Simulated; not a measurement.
# CH₅BF₂Si: what the fields show

```csv
atom,x (Å),y (Å),z (Å)
C,-1.1189,-0.4247,0.2539
B,0.2978,0.0442,1.0452
Si,0.9309,0.4634,-0.7558
F,1.2625,-0.6537,-1.9034
F,0.3971,1.7347,-1.6354
H,-1.6776,0.3612,-0.2969
H,-1.0549,-1.3314,-0.3823
H,-1.7540,-0.6949,1.1267
H,0.9410,-0.8793,1.5159
H,0.1990,1.0857,1.6748
```

Level of theory: UKS revPBE-D4/def2-SVP.

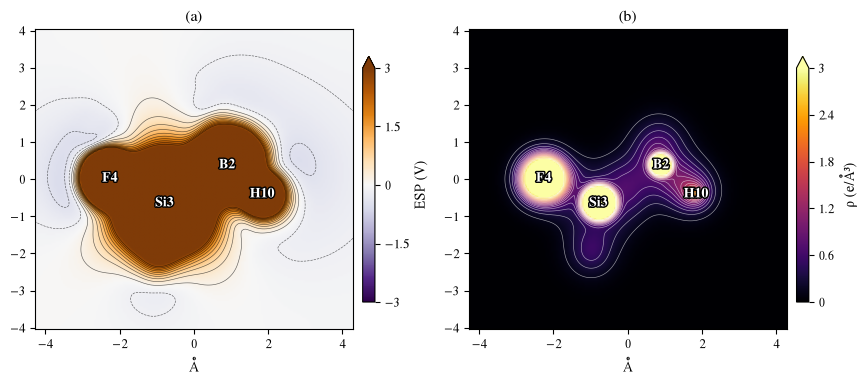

Figure 1. (a) electrostatic potential; (b) electron density on the plane of atoms B2, Si3 and F4.

Interpret the plot.

Answer.
- The plane passes through B, Si, F and H nuclei.
- Si–F (1.64 Å): ρ at the midpoint is about 0.98 e/Å³.
- Si–B (1.95 Å): ρ at the midpoint is about 0.71 e/Å³.
- B–H (1.22 Å): ρ is about 1.1 e/Å³ halfway.
- In this plane, outside the dense part of the molecule, the potential is most negative (−0.5 V) near F4.

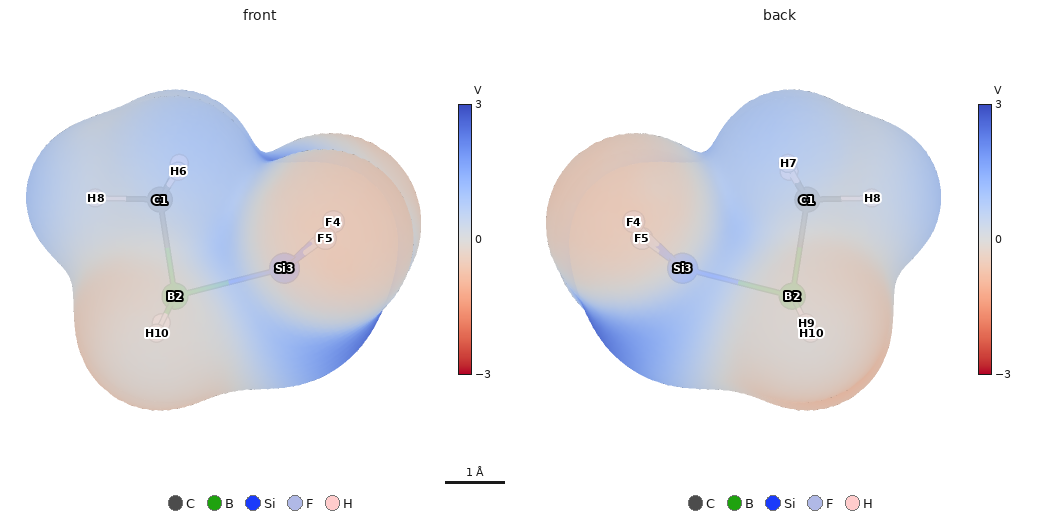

Figure 2. The molecular electrostatic potential painted on the density surface at 0.002 e/bohr³, seen from the front and from behind; the colour scale runs from red (negative) to blue (positive).

Describe the electrostatic potential map.

Answer. The most negative region (about −0.8 V, or −18 kcal/mol for a unit charge) lies over H10, the most positive (about +2.3 V, or +53 kcal/mol for a unit charge) over Si3.

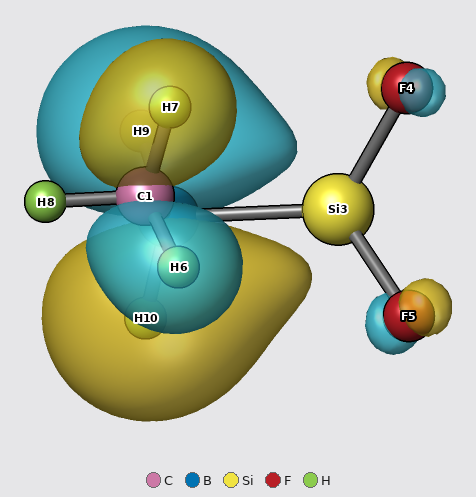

Figure 3. The HOMO−1 at ±0.08 Å⁻³ᐟ² (yellow and cyan are the two phases), seen from one side.

Describe this orbital and give its energy.

Answer. By Hirshfeld shares it lies mainly on B2 (about 35 %), H9 (about 20 %), H10 (about 20 %) and C1 (about 10 %). Its energy is −7.68 eV.

Timing: the revPBE-D4/def2-SVP relaxation behind this (10 atoms in its input) took 59 s on 2 threads of Intel Xeon Platinum 8259CL (Skylake/Cascade Lake), with a peak memory of 0.24 GiB. Launch command: `dft run input.yaml --threads 2 --pin off --max-ram 3072MiB --backend cpu --events-out ev --progress --plain --runs-dir out`. The host was shared with other jobs. The program was a development build.
